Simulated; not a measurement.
Run report: YbNi$_{2}$, single-point calculation (part 1 of 2)

- system: YbNi$_{2}$ (Fd-3m, 24 atoms in the cell)
- method: DFT, PBEsol, plane waves, PAW, spin-polarised

The structure was built on a prototype by a generator; it need not be a known phase.

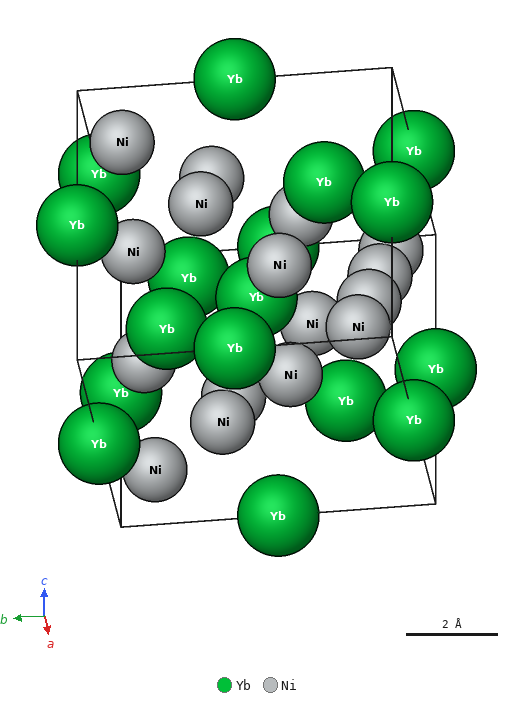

Figure 1. The structure as given in the input (spheres-only view of the cell of the calculation, seen at an oblique angle). An atom can appear more than once, as a periodic image.

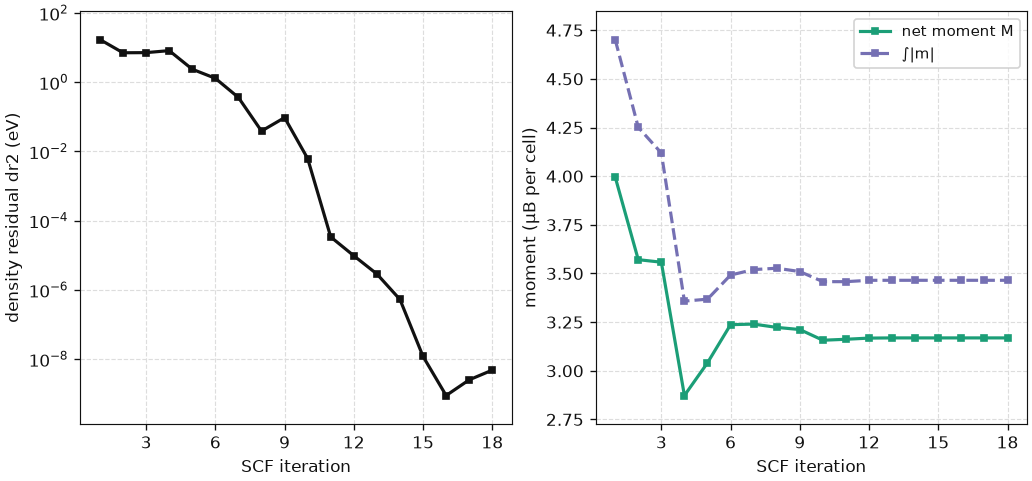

Figure 2. Convergence of the self-consistent field: density residual dr2 and magnetic moment against the SCF iteration. The residual falls unevenly and jumps up by a factor of two or more 2 times on the way down. The net moment goes from 4.0 to 3.2 μB per cell.

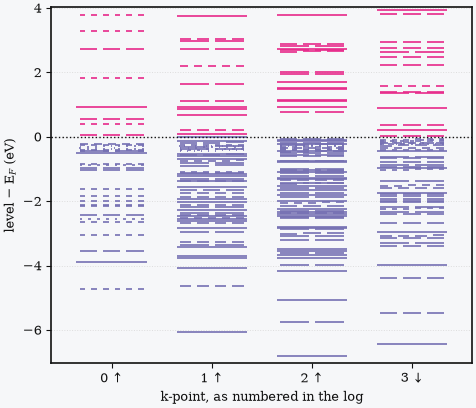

Figure 3. Kohn–Sham levels near the Fermi level (dotted) at the few k-points that the log prints; levels within 0.02 eV of each other stand side by side. The system is metallic on the full mesh.

The input and output of the run follow.

## Input file
```yaml
crystal:
  lattice:
    - [6.9993124204, 0.0, 0.0]
    - [0.0, -6.9993124204, 0.0]
    - [0.0, 0.0, -6.9993124204]
  atoms:
    - { symbol: Yb, position: [0.75, 0.75, 0.75], spin: 0.2 }
    - { symbol: Yb, position: [0.25, 0.25, 0.75], spin: 0.2 }
    - { symbol: Yb, position: [0.25, 0.75, 0.25], spin: 0.2 }
    - { symbol: Yb, position: [0.75, 0.25, 0.25], spin: 0.2 }
    - { symbol: Yb, position: [0.5, 1.0, 1.0], spin: 0.2 }
    - { symbol: Yb, position: [0.0, 0.5, 1.0], spin: 0.2 }
    - { symbol: Yb, position: [0.0, 1.0, 0.5], spin: 0.2 }
    - { symbol: Yb, position: [0.5, 0.5, 0.5], spin: 0.2 }
    - { symbol: Ni, position: [0.125, 0.375, 0.375], spin: 0.2 }
    - { symbol: Ni, position: [0.625, 0.875, 0.375], spin: 0.2 }
    - { symbol: Ni, position: [0.625, 0.375, 0.875], spin: 0.2 }
    - { symbol: Ni, position: [0.125, 0.875, 0.875], spin: 0.2 }
    - { symbol: Ni, position: [0.125, 0.125, 0.125], spin: 0.2 }
    - { symbol: Ni, position: [0.625, 0.625, 0.125], spin: 0.2 }
    - { symbol: Ni, position: [0.625, 0.125, 0.625], spin: 0.2 }
    - { symbol: Ni, position: [0.125, 0.625, 0.625], spin: 0.2 }
    - { symbol: Ni, position: [0.375, 0.375, 0.125], spin: 0.2 }
    - { symbol: Ni, position: [0.875, 0.875, 0.125], spin: 0.2 }
    - { symbol: Ni, position: [0.875, 0.375, 0.625], spin: 0.2 }
    - { symbol: Ni, position: [0.375, 0.875, 0.625], spin: 0.2 }
    - { symbol: Ni, position: [0.375, 0.125, 0.375], spin: 0.2 }
    - { symbol: Ni, position: [0.875, 0.625, 0.375], spin: 0.2 }
    - { symbol: Ni, position: [0.875, 0.125, 0.875], spin: 0.2 }
    - { symbol: Ni, position: [0.375, 0.625, 0.875], spin: 0.2 }
basis:
  ecutwfc: "44.1 Ry"
  xc_grid: 2
kpoints:
  mp_grid: { grid: [3, 3, 3], shift: [0.0, 0.0, 0.0] }
hamiltonian:
  xc: pbesol
scf:
  occupations: { method: fermi_dirac, width: 0.01 }
output:
  forces: true
  eigenvalues: true
  stress: true
magnetization:
  spin_polarized: true
```

Run as:
```bash
dft run input.yaml --threads 8 --pin off --max-ram 14336MiB --backend cpu --events-out ev --progress --plain --runs-dir out
```

## Output
```
Warning: where an SCF of this run starts from atoms to list the orders of its open shells, Yb (sites 0, 1, 2, 3, 4, 5, 6, 7, from 0) starts with 0.44 μB on its 4f shell, in the place of the 0.20 μB that the deck gives it: an open f shell starts with all that it can hold by Hund's first rule. To start from spheres of the given moment, type scf.initial_density.shell_occupations: []
Engine: dft, x86_64-unknown-linux-gnu
Pseudopotentials: kind: paw
Pseudopotential: Yb, paw, valence charge 24, recommended cutoff 420 eV (normal), Yb.paw
Pseudopotential: Ni, paw, valence charge 18, recommended cutoff 420 eV (normal), Ni.paw
Functional definition: PBEsol
  exchange = pbesol_x
  correlation = pbesol_c
Crystal: 24 atoms, lattice volume = 342.899 Å³
Basis set: ecut = 600.0110667240353 eV, 11459 PW (Γ), exchange–correlation on 120×120×120 points (8 copies of the dense FFT grid, shifted against one another)
Bands: 291, of which v1, the nominal top of the filled ones, is band 240 counted from 1 (239 counted from 0)
Symmetry: 192 space group operations
Space group: Fd-3m (ITA 227), of the structure as read, at distance tolerance 7.0e-5 Å
Magnetic group: BNS 227.128 (UNI 1630), of the structure as read, at distance tolerance 7.0e-5 Å
k-points: 4 of 27
Non-local potential: Yb, projectors of the file, l = 0: 3, l = 1: 2, l = 2: 2, l = 3: 3
Non-local potential: Ni, projectors of the file, l = 0: 3, l = 1: 2, l = 2: 3, l = 3: 1
PAW form: soft (Blöchl's): semilocal exchange-correlation on the pseudo side does not see the compensation charge
PAW frozen core: Yb, regenerated for the run's functional, and the local potential with it (the file was generated under x = pbe(κ = 0.804, μ = 0.2195149727645171), c = pbe(β = 0.06672455060314922))
PAW frozen core: Ni, regenerated for the run's functional, and the local potential with it (the file was generated under x = pbe(κ = 0.804, μ = 0.2195149727645171), c = pbe(β = 0.06672455060314922))
PAW one-centre angular grid: Yb, 590 points (default); XC on 64 Gauss nodes
PAW one-centre angular grid: Ni, 590 points (default); XC on 64 Gauss nodes
Initial density: superposition of atomic densities (chi_scale 0.1, normalization cell)
Starting moments: Σ|m| = 4.8 μB on 24 of 24 sites
Initial wavefunctions: pseudopotential atomic-orbital guess
Functional: x = pbesol(κ = 0.804, μ = 0.12345679012345678), c = pbesol(β = 0.046)
SCF iter   1: F=—  HF=-202289.606877 eV  |F-HF|=—  |Δ(HF+E_count)|=         —  Δρ=5.62e-2 (↑5.62e-2 ↓4.41e-2)  dr2=1.70e1  dr2_m=1.64e0  M=3.996 μB ∫|m|=4.702 μB  β_m=0.30  ethr=3.10e-3  ⟨swp⟩=5.0  Hψ=9815  notcnv=0
Mixer restart at iter 1: flushing history
preconditioner: auto → Kerker (q_TF=auto, 2.886 Å⁻¹)  [metal: Δε(μ)=0.013 eV  Ē_g=8.399 eV  σ=0.010 eV  W_gap=0.31  n_scr=146 (ndim 8)  ℏωp=36.8 eV  f_vac=0.000  D(μ)=27.84/eV (n_scr^D=340)]
spin=Collinear: Kerker preconditioning applied to the charge; magnetization (m = ρ↑ − ρ↓) channel mixes plain (no charge-response kernel on spin).
SCF iter   2: F=—  HF=-202283.730718 eV  |F-HF|=—  |Δ(HF+E_count)|=    5.88e0  Δρ=2.67e-2 (↑2.67e-2 ↓2.13e-2)  dr2=7.05e0  dr2_m=4.95e-1  M=3.571 μB ∫|m|=4.251 μB  β_m=0.30  ethr=3.10e-3  ⟨swp⟩=3.0  Hψ=3991  notcnv=0  defer=306
SCF iter   3: F=—  HF=-202290.078437 eV  |F-HF|=—  |Δ(HF+E_count)|=    6.35e0  Δρ=2.02e-2 (↑2.02e-2 ↓1.95e-2)  dr2=7.12e0  dr2_m=2.13e-1  M=3.558 μB ∫|m|=4.119 μB  β_m=0.57  ethr=1.47e-3  ⟨swp⟩=3.0  Hψ=4765  notcnv=0  defer=308
SCF iter   4: F=—  HF=-202299.934767 eV  |F-HF|=—  |Δ(HF+E_count)|=    9.86e0  Δρ=2.89e-2 (↑1.29e-2 ↓2.89e-2)  dr2=8.13e0  dr2_m=2.61e-1  M=2.873 μB ∫|m|=3.358 μB  β_m=0.69  ethr=1.47e-3  ⟨swp⟩=3.5  Hψ=3956  notcnv=0  defer=308
SCF iter   5: F=—  HF=-202300.363485 eV  |F-HF|=—  |Δ(HF+E_count)|=   4.29e-1  Δρ=1.09e-2 (↑1.09e-2 ↓9.23e-3)  dr2=2.36e0  dr2_m=3.68e-3  M=3.041 μB ∫|m|=3.368 μB  β_m=0.60  ethr=1.47e-3  ⟨swp⟩=3.0  Hψ=3420  notcnv=0  defer=322
SCF iter   6: F=—  HF=-202299.535827 eV  |F-HF|=—  |Δ(HF+E_count)|=   8.28e-1  Δρ=2.08e-2 (↑6.26e-3 ↓2.08e-2)  dr2=1.29e0  dr2_m=1.98e-1  M=3.237 μB ∫|m|=3.492 μB  β_m=0.65  ethr=4.91e-4  ⟨swp⟩=4.0  Hψ=4693  notcnv=0  defer=322
SCF iter   7: F=—  HF=-202299.753038 eV  |F-HF|=—  |Δ(HF+E_count)|=   2.17e-1  Δρ=1.09e-2 (↑3.91e-3 ↓1.09e-2)  dr2=3.60e-1  dr2_m=5.50e-2  M=3.240 μB ∫|m|=3.520 μB  β_m=0.82  ethr=2.68e-4  ⟨swp⟩=3.0  Hψ=4103  notcnv=0  defer=333
SCF iter   8: F=—  HF=-202299.953552 eV  |F-HF|=—  |Δ(HF+E_count)|=   2.01e-1  Δρ=3.34e-3 (↑9.34e-4 ↓3.34e-3)  dr2=3.86e-2  dr2_m=7.97e-3  M=3.223 μB ∫|m|=3.527 μB  β_m=0.91  ethr=7.51e-5  ⟨swp⟩=3.2  Hψ=4284  notcnv=0  defer=333
SCF iter   9: F=—  HF=-202300.023194 eV  |F-HF|=—  |Δ(HF+E_count)|=   6.96e-2  Δρ=4.94e-3 (↑1.42e-3 ↓4.94e-3)  dr2=9.44e-2  dr2_m=1.14e-2  M=3.212 μB ∫|m|=3.510 μB  β_m=0.96  ethr=8.04e-6  ⟨swp⟩=3.4  Hψ=5017  notcnv=0  defer=333
SCF iter  10: F=—  HF=-202300.020230 eV  |F-HF|=—  |Δ(HF+E_count)|=   2.96e-3  Δρ=8.58e-4 (↑6.18e-4 ↓8.58e-4)  dr2=6.20e-3  dr2_m=4.89e-5  M=3.157 μB ∫|m|=3.458 μB  β_m=0.98  ethr=8.04e-6  ⟨swp⟩=3.6  Hψ=4580  notcnv=0  defer=333
SCF iter  11: F=—  HF=-202300.019937 eV  |F-HF|=—  |Δ(HF+E_count)|=   2.93e-4  Δρ=1.07e-4 (↑3.38e-5 ↓1.07e-4)  dr2=3.37e-5  dr2_m=6.91e-6  M=3.162 μB ∫|m|=3.458 μB  β_m=0.99  ethr=1.29e-6  ⟨swp⟩=2.6  Hψ=4076  notcnv=0  defer=331
SCF iter  12: F=—  HF=-202300.020028 eV  |F-HF|=—  |Δ(HF+E_count)|=   9.10e-5  Δρ=5.67e-5 (↑3.33e-5 ↓5.67e-5)  dr2=9.65e-6  dr2_m=2.51e-6  M=3.168 μB ∫|m|=3.465 μB  β_m=0.97  ethr=7.03e-9  ⟨swp⟩=3.0  Hψ=5798  notcnv=0  defer=331
SCF iter  13: F=—  HF=-202300.020025 eV  |F-HF|=—  |Δ(HF+E_count)|=   2.78e-6  Δρ=2.18e-5 (↑1.38e-5 ↓2.18e-5)  dr2=2.87e-6  dr2_m=2.88e-7  M=3.169 μB ∫|m|=3.465 μB  β_m=0.97  ethr=2.01e-9  ⟨swp⟩=3.0  Hψ=4741  notcnv=0  defer=331
SCF iter  14: F=—  HF=-202300.020027 eV  |F-HF|=—  |Δ(HF+E_count)|=   2.21e-6  Δρ=8.47e-6 (↑5.93e-6 ↓8.47e-6)  dr2=5.26e-7  dr2_m=6.98e-9  M=3.169 μB ∫|m|=3.465 μB  β_m=0.98  ethr=5.97e-10  ⟨swp⟩=3.0  Hψ=4550  notcnv=0  defer=331
SCF iter  15: F=—  HF=-202300.020027 eV  |F-HF|=—  |Δ(HF+E_count)|=   4.72e-8  Δρ=1.34e-6 (↑8.95e-7 ↓1.34e-6)  dr2=1.19e-8  dr2_m=4.39e-10  M=3.169 μB ∫|m|=3.465 μB  β_m=0.93  ethr=1.10e-10  ⟨swp⟩=2.1  Hψ=3915  notcnv=0  defer=331
SCF iter  16: F=—  HF=-202300.020027 eV  |F-HF|=—  |Δ(HF+E_count)|=   5.53e-9  Δρ=5.38e-7 (↑1.41e-7 ↓5.38e-7)  dr2=8.84e-10  dr2_m=2.88e-10  M=3.169 μB ∫|m|=3.465 μB  β_m=0.84  ethr=2.48e-12  ⟨swp⟩=2.6  Hψ=4293  notcnv=0  defer=331
SCF iter  17: F=—  HF=-202300.020027 eV  |F-HF|=—  |Δ(HF+E_count)|=  9.31e-10  Δρ=6.33e-7 (↑2.70e-7 ↓6.33e-7)  dr2=2.51e-9  dr2_m=1.08e-10  M=3.169 μB ∫|m|=3.465 μB  β_m=0.84  ethr=1.00e-12  ⟨swp⟩=1.5  Hψ=2546  notcnv=0  defer=331
SCF iter  18: F=-202300.020027 eV  HF=-202300.020027 eV  |F-HF|=4.80e-9  |Δ(HF+E_count)|=  4.37e-10  Δρ=8.91e-7 (↑3.10e-7 ↓8.91e-7)  dr2=4.79e-9  dr2_m=2.76e-10  M=3.169 μB ∫|m|=3.465 μB  ethr=1.00e-12  ⟨swp⟩=10.4  Hψ=11795  notcnv=0
SCF 1 converged in 18 iterations: F = -202300.020027 eV  dr2 = 4.79e-9
  greatest PAW one-centre occupation: 1.001 electrons in one spin orbital (limit 2), on the Ni atom at site 19 (counted from 0), in its partial waves of l = 1
SCF converged after 18 iterations
Magnetization: 3.1688 μB (241.5844 up, 238.4156 down)
Absolute magnetization: 3.4653 μB (∫|ρ↑−ρ↓|, with the PAW one-centre terms)
Spin contamination: 0.0191 ħ² per cell (⟨S²⟩ above its minimum at these occupations)
Per-site moments (μB) at R_I (Å): [(0.17552511549138006, 1.196976674898525), (0.17552511549138006, 1.1969766748985253), (0.17552511549138006, 1.1969766748985253), (0.17552511549138006, 1.1969766748985253), (0.17552511549137978, 1.196976674898525), (0.17552511549137978, 1.196976674898525), (0.17552511549137975, 1.196976674898525), (0.17552511549137978, 1.196976674898525), (0.1173288793646943, 1.0207851381972886), (0.1173288793646943, 1.0207851381972886), (0.1173288793646943, 1.0207851381972886), (0.1173288793646943, 1.0207851381972886), (0.11732887936469473, 1.020785138197289), (0.11732887936469477, 1.0207851381972886), (0.11732887936469477, 1.0207851381972886), (0.11732887936469477, 1.0207851381972886), (0.1173288793646943, 1.0207851381972886), (0.1173288793646943, 1.0207851381972886), (0.1173288793646943, 1.0207851381972886), (0.1173288793646943, 1.0207851381972886), (0.11732887936469513, 1.0207851381972886), (0.11732887936469513, 1.0207851381972886), (0.11732887936469513, 1.0207851381972886), (0.11732887936469513, 1.0207851381972886)]
Free energy (F): -202300.020027 eV
Harris-Foulkes:  -202300.020027 eV  (|F-HF|=4.80e-9)
Internal energy: -202300.006645 eV  (E = F + TS)
E sigma→0 (E₀):  -202300.013336 eV
Entropy (-TS):   -0.013383 eV (-0.558 meV/atom)
Fermi energy:    18.140158 eV
--- Per-component energies (eV) ---
  E_band       = -2982.201585
  E_kinetic    = 7489.148584
  E_local      = -96290.919750  (includes V_loc(G=0)·N_el)
  E_nonlocal   = 14481.320890
  E_hartree    = 41071.427824
  E_xc         = -2696.899770
  E_vxc        = -3435.781654  (∫ρ·V_xc dr)
  E_paw        = -83349.724688  (= ΣΔE_a)
  E_vpaw       = -7368.833549  (= ΣTr[D̂ρ^β])
  E_aug_tail   = 0.001794  (compensation charges beyond the density's cutoff)
  E_ewald      = -83016.551702
  E_core_change = 12.190174  (= ΣΔE_core)
  E_smearing   = -0.013383  (= −TS)
  E_closure    = -0.000000  (closes the sum)
  Σ components = -202300.020027   (vs F -202300.020027, Δ=0.00e0)
```

Run time: the run behind this (24 atoms in its input) took 36 s (wall time) on 8 threads of Intel Xeon Platinum 8375C (Ice Lake), with a peak memory of 4.9 GiB. The host was shared, and the program was a development build.
